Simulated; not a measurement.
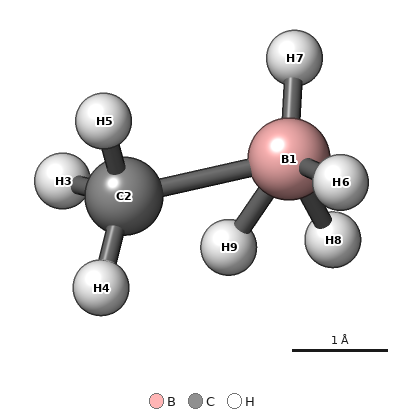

Fig. 1: The starting structure (ball-and-stick view, seen at a tilt; atoms are numbered from 1 in the order of the input).

# Molecular dynamics, with input and output: CH₇B (part 1 of 3)

CH₇B, computed with RKS revPBE/def2-TZVP.

It belongs to a series of runs on one base structure; here: dynamics from the highest image of the converged band. Figures and captions count atoms from 1; the log counts them from 0 in places.

Input file
```yaml
crystal:
  periodic: [false, false, false]
  atoms:
    - { symbol: B, position_ang: [-0.031164, -0.273494, 0.168434] }
    - { symbol: C, position_ang: [-0.017149, -0.063174, 1.948125] }
    - { symbol: H, position_ang: [-0.959114, -0.269187, 2.475382] }
    - { symbol: H, position_ang: [0.822573, -0.513591, 2.496124] }
    - { symbol: H, position_ang: [0.133289, 1.022124, 1.937553] }
    - { symbol: H, position_ang: [1.073524, -0.019492, -0.226126] }
    - { symbol: H, position_ang: [-1.031179, 0.249743, -0.239656] }
    - { symbol: H, position_ang: [-0.189776, -1.524037, -0.042041] }
    - { symbol: H, position_ang: [-0.151302, -1.180892, 1.035105] }
basis:
  gaussian: { orbitals: def2-TZVP }
hamiltonian:
  xc: revpbe
md:
  timestep: 0.5
  n_steps: 200
  ensemble: nve
  temperature: 100.0
  initial_velocities: maxwell_boltzmann
  seed: 8319
```

Run on 2 threads of Arm Neoverse V2, 24 GiB of memory available, shared host.

Run as:
```bash
dft run input.yaml --threads 2 --pin off --max-ram 3072MiB --backend cpu --events-out ev --progress --plain --runs-dir out
```

Output
```
Engine: dft, aarch64-unknown-linux-gnu
Functional definition: revPBE
  parameter kappa = 1.245
  parameter beta = 0.06672455060314922
  exchange = pbe_x(kappa = kappa, mu = beta*pi^2/3)
  correlation = pbe_c(beta = beta)
657 factors; their error is unknown
mean field evaluation 1: about -1817.8077 eV, gradient 5.5e1 eV
mean field evaluation 2: about -1807.3166 eV, gradient 7.9e1 eV
mean field evaluation 4: about -1825.7504 eV, gradient 4.6e0 eV
mean field evaluation 8: about -1825.8181 eV, gradient 4.7e-2 eV
mean field evaluation 16: about -1825.8003 eV, gradient 1.0e-5 eV
mean field -1825.80025162 eV, -67.0969216751 hartree, gradient 1.0e-5 eV, S^2 0.000000; 0 other end points of the search recorded, 0 dependent functions left out
the calculation of the forces begins
reference -1825.80030090 eV, -67.0969234863 hartree; 9, 9 occupied and 95, 95 virtual orbitals, 657 factors
md step     0: t =     0.00 fs  T =   100.0 K  F+E_penalty+E_count = -1825.80025162 eV  E_kin = 0.090482 eV  conserved = -1825.70976962 eV  (26 SCF iters)
these checks for a lower state are left out or cut short: starts, cluster_reference, orbital_swaps, neighbouring_geometries, increment
657 factors; their error is unknown
mean field -1825.79554014 eV, -67.0967485316 hartree, gradient 2.5e-5 eV, S^2 0.000000; 0 other end points of the search recorded, 0 dependent functions left out
the calculation of the forces begins
reference -1825.79558935 eV, -67.0967503400 hartree; 9, 9 occupied and 95, 95 virtual orbitals, 657 factors
md step     1: t =     0.50 fs  T =    94.9 K  F+E_penalty+E_count = -1825.79554014 eV  E_kin = 0.085827 eV  conserved = -1825.70971305 eV  (29 SCF iters)
[... from here on the SCF iterations and repeated set-up lines of each step are left out, up to the last step ...]
md step     2: t =     1.00 fs  T =    80.7 K  F+E_penalty+E_count = -1825.78251678 eV  E_kin = 0.073020 eV  conserved = -1825.70949707 eV  (30 SCF iters)
md step     3: t =     1.50 fs  T =    61.3 K  F+E_penalty+E_count = -1825.76466594 eV  E_kin = 0.055488 eV  conserved = -1825.70917770 eV  (30 SCF iters)
md step     4: t =     2.00 fs  T =    42.2 K  F+E_penalty+E_count = -1825.74703569 eV  E_kin = 0.038176 eV  conserved = -1825.70886014 eV  (30 SCF iters)
md step     5: t =     2.50 fs  T =    28.7 K  F+E_penalty+E_count = -1825.73459873 eV  E_kin = 0.025939 eV  conserved = -1825.70865993 eV  (30 SCF iters)
md step     6: t =     3.00 fs  T =    24.1 K  F+E_penalty+E_count = -1825.73048289 eV  E_kin = 0.021835 eV  conserved = -1825.70864797 eV  (30 SCF iters)
md step     7: t =     3.50 fs  T =    28.8 K  F+E_penalty+E_count = -1825.73489044 eV  E_kin = 0.026076 eV  conserved = -1825.70881467 eV  (30 SCF iters)
md step     8: t =     4.00 fs  T =    40.0 K  F+E_penalty+E_count = -1825.74523379 eV  E_kin = 0.036154 eV  conserved = -1825.70907952 eV  (29 SCF iters)
md step     9: t =     4.50 fs  T =    53.1 K  F+E_penalty+E_count = -1825.75735074 eV  E_kin = 0.048013 eV  conserved = -1825.70933748 eV  (30 SCF iters)
md step    10: t =     5.00 fs  T =    63.7 K  F+E_penalty+E_count = -1825.76712014 eV  E_kin = 0.057613 eV  conserved = -1825.70950720 eV  (29 SCF iters)
md step    11: t =     5.50 fs  T =    68.7 K  F+E_penalty+E_count = -1825.77174730 eV  E_kin = 0.062192 eV  conserved = -1825.70955487 eV  (29 SCF iters)
md step    12: t =     6.00 fs  T =    67.2 K  F+E_penalty+E_count = -1825.77033746 eV  E_kin = 0.060847 eV  conserved = -1825.70949026 eV  (29 SCF iters)
md step    13: t =     6.50 fs  T =    60.2 K  F+E_penalty+E_count = -1825.76378897 eV  E_kin = 0.054440 eV  conserved = -1825.70934874 eV  (29 SCF iters)
md step    14: t =     7.00 fs  T =    49.8 K  F+E_penalty+E_count = -1825.75426256 eV  E_kin = 0.045089 eV  conserved = -1825.70917371 eV  (31 SCF iters)
md step    15: t =     7.50 fs  T =    39.2 K  F+E_penalty+E_count = -1825.74449727 eV  E_kin = 0.035492 eV  conserved = -1825.70900567 eV  (30 SCF iters)
md step    16: t =     8.00 fs  T =    31.2 K  F+E_penalty+E_count = -1825.73715306 eV  E_kin = 0.028275 eV  conserved = -1825.70887783 eV  (30 SCF iters)
md step    17: t =     8.50 fs  T =    28.1 K  F+E_penalty+E_count = -1825.73426343 eV  E_kin = 0.025449 eV  conserved = -1825.70881483 eV  (46 SCF iters)
md step    18: t =     9.00 fs  T =    30.9 K  F+E_penalty+E_count = -1825.73683123 eV  E_kin = 0.028000 eV  conserved = -1825.70883124 eV  (31 SCF iters)
md step    19: t =     9.50 fs  T =    39.4 K  F+E_penalty+E_count = -1825.74459898 eV  E_kin = 0.035671 eV  conserved = -1825.70892808 eV  (31 SCF iters)
md step    20: t =    10.00 fs  T =    51.9 K  F+E_penalty+E_count = -1825.75604960 eV  E_kin = 0.046962 eV  conserved = -1825.70908786 eV  (31 SCF iters)
md step    21: t =    10.50 fs  T =    65.7 K  F+E_penalty+E_count = -1825.76870561 eV  E_kin = 0.059434 eV  conserved = -1825.70927188 eV  (30 SCF iters)
md step    22: t =    11.00 fs  T =    77.7 K  F+E_penalty+E_count = -1825.77975598 eV  E_kin = 0.070332 eV  conserved = -1825.70942447 eV  (30 SCF iters)
md step    23: t =    11.50 fs  T =    85.6 K  F+E_penalty+E_count = -1825.78692721 eV  E_kin = 0.077439 eV  conserved = -1825.70948854 eV  (30 SCF iters)
md step    24: t =    12.00 fs  T =    88.3 K  F+E_penalty+E_count = -1825.78934883 eV  E_kin = 0.079918 eV  conserved = -1825.70943074 eV  (30 SCF iters)
md step    25: t =    12.50 fs  T =    87.1 K  F+E_penalty+E_count = -1825.78803053 eV  E_kin = 0.078765 eV  conserved = -1825.70926520 eV  (30 SCF iters)
md step    26: t =    13.00 fs  T =    84.6 K  F+E_penalty+E_count = -1825.78560712 eV  E_kin = 0.076549 eV  conserved = -1825.70905812 eV  (29 SCF iters)
md step    27: t =    13.50 fs  T =    84.4 K  F+E_penalty+E_count = -1825.78530865 eV  E_kin = 0.076408 eV  conserved = -1825.70890025 eV  (29 SCF iters)
md step    28: t =    14.00 fs  T =    89.2 K  F+E_penalty+E_count = -1825.78958140 eV  E_kin = 0.080723 eV  conserved = -1825.70885795 eV  (29 SCF iters)
md step    29: t =    14.50 fs  T =    99.6 K  F+E_penalty+E_count = -1825.79908697 eV  E_kin = 0.090152 eV  conserved = -1825.70893542 eV  (29 SCF iters)
md step    30: t =    15.00 fs  T =   114.4 K  F+E_penalty+E_count = -1825.81263186 eV  E_kin = 0.103555 eV  conserved = -1825.70907705 eV  (28 SCF iters)
md step    31: t =    15.50 fs  T =   131.3 K  F+E_penalty+E_count = -1825.82799870 eV  E_kin = 0.118793 eV  conserved = -1825.70920574 eV  (29 SCF iters)
md step    32: t =    16.00 fs  T =   147.9 K  F+E_penalty+E_count = -1825.84312102 eV  E_kin = 0.133855 eV  conserved = -1825.70926617 eV  (30 SCF iters)
md step    33: t =    16.50 fs  T =   163.2 K  F+E_penalty+E_count = -1825.85695691 eV  E_kin = 0.147711 eV  conserved = -1825.70924544 eV  (30 SCF iters)
md step    34: t =    17.00 fs  T =   177.5 K  F+E_penalty+E_count = -1825.86973316 eV  E_kin = 0.160566 eV  conserved = -1825.70916739 eV  (30 SCF iters)
md step    35: t =    17.50 fs  T =   191.8 K  F+E_penalty+E_count = -1825.88262164 eV  E_kin = 0.173548 eV  conserved = -1825.70907369 eV  (30 SCF iters)
md step    36: t =    18.00 fs  T =   207.9 K  F+E_penalty+E_count = -1825.89712052 eV  E_kin = 0.188115 eV  conserved = -1825.70900578 eV  (30 SCF iters)
md step    37: t =    18.50 fs  T =   227.0 K  F+E_penalty+E_count = -1825.91442030 eV  E_kin = 0.205427 eV  conserved = -1825.70899314 eV  (30 SCF iters)
md step    38: t =    19.00 fs  T =   249.7 K  F+E_penalty+E_count = -1825.93494613 eV  E_kin = 0.225899 eV  conserved = -1825.70904664 eV  (30 SCF iters)
md step    39: t =    19.50 fs  T =   275.2 K  F+E_penalty+E_count = -1825.95818494 eV  E_kin = 0.249030 eV  conserved = -1825.70915517 eV  (29 SCF iters)
md step    40: t =    20.00 fs  T =   302.3 K  F+E_penalty+E_count = -1825.98285076 eV  E_kin = 0.273565 eV  conserved = -1825.70928546 eV  (29 SCF iters)
md step    41: t =    20.50 fs  T =   329.3 K  F+E_penalty+E_count = -1826.00737602 eV  E_kin = 0.297985 eV  conserved = -1825.70939097 eV  (29 SCF iters)
md step    42: t =    21.00 fs  T =   354.9 K  F+E_penalty+E_count = -1826.03057710 eV  E_kin = 0.321142 eV  conserved = -1825.70943477 eV  (29 SCF iters)
md step    43: t =    21.50 fs  T =   378.8 K  F+E_penalty+E_count = -1826.05214460 eV  E_kin = 0.342725 eV  conserved = -1825.70941988 eV  (28 SCF iters)
md step    44: t =    22.00 fs  T =   401.3 K  F+E_penalty+E_count = -1826.07253497 eV  E_kin = 0.363136 eV  conserved = -1825.70939865 eV  (29 SCF iters)
md step    45: t =    22.50 fs  T =   423.0 K  F+E_penalty+E_count = -1826.09217577 eV  E_kin = 0.382743 eV  conserved = -1825.70943307 eV  (29 SCF iters)
md step    46: t =    23.00 fs  T =   443.2 K  F+E_penalty+E_count = -1826.11058113 eV  E_kin = 0.401051 eV  conserved = -1825.70953026 eV  (28 SCF iters)
md step    47: t =    23.50 fs  T =   460.5 K  F+E_penalty+E_count = -1826.12628281 eV  E_kin = 0.416657 eV  conserved = -1825.70962573 eV  (29 SCF iters)
md step    48: t =    24.00 fs  T =   473.2 K  F+E_penalty+E_count = -1826.13778429 eV  E_kin = 0.428140 eV  conserved = -1825.70964472 eV  (29 SCF iters)
md step    49: t =    24.50 fs  T =   480.9 K  F+E_penalty+E_count = -1826.14466860 eV  E_kin = 0.435095 eV  conserved = -1825.70957332 eV  (26 SCF iters)
md step    50: t =    25.00 fs  T =   484.5 K  F+E_penalty+E_count = -1826.14784513 eV  E_kin = 0.438382 eV  conserved = -1825.70946325 eV  (29 SCF iters)
md step    51: t =    25.50 fs  T =   485.7 K  F+E_penalty+E_count = -1826.14883807 eV  E_kin = 0.439460 eV  conserved = -1825.70937795 eV  (29 SCF iters)
md step    52: t =    26.00 fs  T =   485.7 K  F+E_penalty+E_count = -1826.14885594 eV  E_kin = 0.439510 eV  conserved = -1825.70934573 eV  (28 SCF iters)
md step    53: t =    26.50 fs  T =   485.1 K  F+E_penalty+E_count = -1826.14832806 eV  E_kin = 0.438970 eV  conserved = -1825.70935798 eV  (29 SCF iters)
md step    54: t =    27.00 fs  T =   483.6 K  F+E_penalty+E_count = -1826.14697812 eV  E_kin = 0.437581 eV  conserved = -1825.70939672 eV  (29 SCF iters)
md step    55: t =    27.50 fs  T =   480.3 K  F+E_penalty+E_count = -1826.14406698 eV  E_kin = 0.434610 eV  conserved = -1825.70945670 eV  (29 SCF iters)
md step    56: t =    28.00 fs  T =   474.1 K  F+E_penalty+E_count = -1826.13850114 eV  E_kin = 0.428962 eV  conserved = -1825.70953933 eV  (29 SCF iters)
md step    57: t =    28.50 fs  T =   463.4 K  F+E_penalty+E_count = -1826.12889015 eV  E_kin = 0.419267 eV  conserved = -1825.70962317 eV  (29 SCF iters)
md step    58: t =    29.00 fs  T =   446.9 K  F+E_penalty+E_count = -1826.11396495 eV  E_kin = 0.404328 eV  conserved = -1825.70963677 eV  (28 SCF iters)
md step    59: t =    29.50 fs  T =   424.6 K  F+E_penalty+E_count = -1826.09370220 eV  E_kin = 0.384226 eV  conserved = -1825.70947590 eV  (28 SCF iters)
md step    60: t =    30.00 fs  T =   399.8 K  F+E_penalty+E_count = -1826.07080935 eV  E_kin = 0.361710 eV  conserved = -1825.70909915 eV  (28 SCF iters)
md step    61: t =    30.50 fs  T =   378.5 K  F+E_penalty+E_count = -1826.05113330 eV  E_kin = 0.342482 eV  conserved = -1825.70865152 eV  (29 SCF iters)
md step    62: t =    31.00 fs  T =   367.9 K  F+E_penalty+E_count = -1826.04133665 eV  E_kin = 0.332895 eV  conserved = -1825.70844205 eV  (28 SCF iters)
md step    63: t =    31.50 fs  T =   371.0 K  F+E_penalty+E_count = -1826.04439166 eV  E_kin = 0.335711 eV  conserved = -1825.70868109 eV  (29 SCF iters)
md step    64: t =    32.00 fs  T =   384.0 K  F+E_penalty+E_count = -1826.05665077 eV  E_kin = 0.347410 eV  conserved = -1825.70924093 eV  (29 SCF iters)
md step    65: t =    32.50 fs  T =   397.8 K  F+E_penalty+E_count = -1826.06974573 eV  E_kin = 0.359980 eV  conserved = -1825.70976598 eV  (29 SCF iters)
md step    66: t =    33.00 fs  T =   404.3 K  F+E_penalty+E_count = -1826.07578776 eV  E_kin = 0.365803 eV  conserved = -1825.70998494 eV  (28 SCF iters)
md step    67: t =    33.50 fs  T =   399.7 K  F+E_penalty+E_count = -1826.07149309 eV  E_kin = 0.361637 eV  conserved = -1825.70985561 eV  (28 SCF iters)
md step    68: t =    34.00 fs  T =   386.2 K  F+E_penalty+E_count = -1826.05897761 eV  E_kin = 0.349484 eV  conserved = -1825.70949338 eV  (26 SCF iters)
md step    69: t =    34.50 fs  T =   370.2 K  F+E_penalty+E_count = -1826.04405535 eV  E_kin = 0.334996 eV  conserved = -1825.70905985 eV  (29 SCF iters)
md step    70: t =    35.00 fs  T =   359.1 K  F+E_penalty+E_count = -1826.03367105 eV  E_kin = 0.324962 eV  conserved = -1825.70870909 eV  (28 SCF iters)
md step    71: t =    35.50 fs  T =   359.0 K  F+E_penalty+E_count = -1826.03339379 eV  E_kin = 0.324825 eV  conserved = -1825.70856895 eV  (28 SCF iters)
md step    72: t =    36.00 fs  T =   372.1 K  F+E_penalty+E_count = -1826.04537915 eV  E_kin = 0.336667 eV  conserved = -1825.70871206 eV  (28 SCF iters)
md step    73: t =    36.50 fs  T =   395.9 K  F+E_penalty+E_count = -1826.06729102 eV  E_kin = 0.358182 eV  conserved = -1825.70910914 eV  (29 SCF iters)
md step    74: t =    37.00 fs  T =   423.6 K  F+E_penalty+E_count = -1826.09286891 eV  E_kin = 0.383271 eV  conserved = -1825.70959741 eV  (28 SCF iters)
md step    75: t =    37.50 fs  T =   447.2 K  F+E_penalty+E_count = -1826.11453218 eV  E_kin = 0.404615 eV  conserved = -1825.70991757 eV  (28 SCF iters)
md step    76: t =    38.00 fs  T =   461.4 K  F+E_penalty+E_count = -1826.12733295 eV  E_kin = 0.417472 eV  conserved = -1825.70986058 eV  (28 SCF iters)
md step    77: t =    38.50 fs  T =   466.9 K  F+E_penalty+E_count = -1826.13197431 eV  E_kin = 0.422500 eV  conserved = -1825.70947422 eV  (29 SCF iters)
md step    78: t =    39.00 fs  T =   469.5 K  F+E_penalty+E_count = -1826.13396260 eV  E_kin = 0.424856 eV  conserved = -1825.70910699 eV  (29 SCF iters)
md step    79: t =    39.50 fs  T =   474.6 K  F+E_penalty+E_count = -1826.13852975 eV  E_kin = 0.429429 eV  conserved = -1825.70910076 eV  (29 SCF iters)
md step    80: t =    40.00 fs  T =   482.3 K  F+E_penalty+E_count = -1826.14578529 eV  E_kin = 0.436368 eV  conserved = -1825.70941771 eV  (29 SCF iters)
md step    81: t =    40.50 fs  T =   487.9 K  F+E_penalty+E_count = -1826.15121145 eV  E_kin = 0.441503 eV  conserved = -1825.70970838 eV  (29 SCF iters)
md step    82: t =    41.00 fs  T =   487.3 K  F+E_penalty+E_count = -1826.15061012 eV  E_kin = 0.440904 eV  conserved = -1825.70970659 eV  (29 SCF iters)
md step    83: t =    41.50 fs  T =   480.3 K  F+E_penalty+E_count = -1826.14405671 eV  E_kin = 0.434628 eV  conserved = -1825.70942839 eV  (29 SCF iters)
md step    84: t =    42.00 fs  T =   471.7 K  F+E_penalty+E_count = -1826.13582979 eV  E_kin = 0.426765 eV  conserved = -1825.70906437 eV  (28 SCF iters)
md step    85: t =    42.50 fs  T =   467.3 K  F+E_penalty+E_count = -1826.13160843 eV  E_kin = 0.422799 eV  conserved = -1825.70880960 eV  (28 SCF iters)
md step    86: t =    43.00 fs  T =   471.5 K  F+E_penalty+E_count = -1826.13542637 eV  E_kin = 0.426646 eV  conserved = -1825.70878032 eV  (29 SCF iters)
md step    87: t =    43.50 fs  T =   484.9 K  F+E_penalty+E_count = -1826.14777475 eV  E_kin = 0.438772 eV  conserved = -1825.70900274 eV  (45 SCF iters)
md step    88: t =    44.00 fs  T =   503.7 K  F+E_penalty+E_count = -1826.16515530 eV  E_kin = 0.455736 eV  conserved = -1825.70941926 eV  (29 SCF iters)
md step    89: t =    44.50 fs  T =   520.7 K  F+E_penalty+E_count = -1826.18104068 eV  E_kin = 0.471154 eV  conserved = -1825.70988641 eV  (28 SCF iters)
md step    90: t =    45.00 fs  T =   528.3 K  F+E_penalty+E_count = -1826.18823317 eV  E_kin = 0.478052 eV  conserved = -1825.71018119 eV  (29 SCF iters)
md step    91: t =    45.50 fs  T =   522.0 K  F+E_penalty+E_count = -1826.18239086 eV  E_kin = 0.472319 eV  conserved = -1825.71007179 eV  (28 SCF iters)
md step    92: t =    46.00 fs  T =   503.9 K  F+E_penalty+E_count = -1826.16547166 eV  E_kin = 0.455973 eV  conserved = -1825.70949834 eV  (29 SCF iters)
md step    93: t =    46.50 fs  T =   483.6 K  F+E_penalty+E_count = -1826.14634577 eV  E_kin = 0.437587 eV  conserved = -1825.70875854 eV  (28 SCF iters)
md step    94: t =    47.00 fs  T =   472.7 K  F+E_penalty+E_count = -1826.13613184 eV  E_kin = 0.427742 eV  conserved = -1825.70838946 eV  (28 SCF iters)
md step    95: t =    47.50 fs  T =   477.1 K  F+E_penalty+E_count = -1826.14033420 eV  E_kin = 0.431662 eV  conserved = -1825.70867243 eV  (29 SCF iters)
md step    96: t =    48.00 fs  T =   492.3 K  F+E_penalty+E_count = -1826.15480882 eV  E_kin = 0.445477 eV  conserved = -1825.70933148 eV  (28 SCF iters)
md step    97: t =    48.50 fs  T =   508.2 K  F+E_penalty+E_count = -1826.16967893 eV  E_kin = 0.459824 eV  conserved = -1825.70985512 eV  (29 SCF iters)
md step    98: t =    49.00 fs  T =   516.0 K  F+E_penalty+E_count = -1826.17682870 eV  E_kin = 0.466860 eV  conserved = -1825.70996869 eV  (29 SCF iters)
md step    99: t =    49.50 fs  T =   513.4 K  F+E_penalty+E_count = -1826.17423517 eV  E_kin = 0.464507 eV  conserved = -1825.70972838 eV  (29 SCF iters)
md step   100: t =    50.00 fs  T =   504.0 K  F+E_penalty+E_count = -1826.16539515 eV  E_kin = 0.456053 eV  conserved = -1825.70934252 eV  (29 SCF iters)
md step   101: t =    50.50 fs  T =   494.3 K  F+E_penalty+E_count = -1826.15621892 eV  E_kin = 0.447209 eV  conserved = -1825.70901020 eV  (28 SCF iters)
md step   102: t =    51.00 fs  T =   489.6 K  F+E_penalty+E_count = -1826.15187099 eV  E_kin = 0.443010 eV  conserved = -1825.70886084 eV  (28 SCF iters)
md step   103: t =    51.50 fs  T =   492.6 K  F+E_penalty+E_count = -1826.15465448 eV  E_kin = 0.445710 eV  conserved = -1825.70894459 eV  (28 SCF iters)
md step   104: t =    52.00 fs  T =   501.7 K  F+E_penalty+E_count = -1826.16321118 eV  E_kin = 0.453988 eV  conserved = -1825.70922339 eV  (28 SCF iters)
md step   105: t =    52.50 fs  T =   512.4 K  F+E_penalty+E_count = -1826.17320075 eV  E_kin = 0.463645 eV  conserved = -1825.70955562 eV  (29 SCF iters)
md step   106: t =    53.00 fs  T =   519.3 K  F+E_penalty+E_count = -1826.17961008 eV  E_kin = 0.469893 eV  conserved = -1825.70971743 eV  (29 SCF iters)
```

Cost: the revPBE/def2-TZVP dynamics run behind this (9 atoms in its input) took 2.9 min of wall time on 2 threads of Arm Neoverse V2. The machine was shared, so the time is rough. The program was a development build.
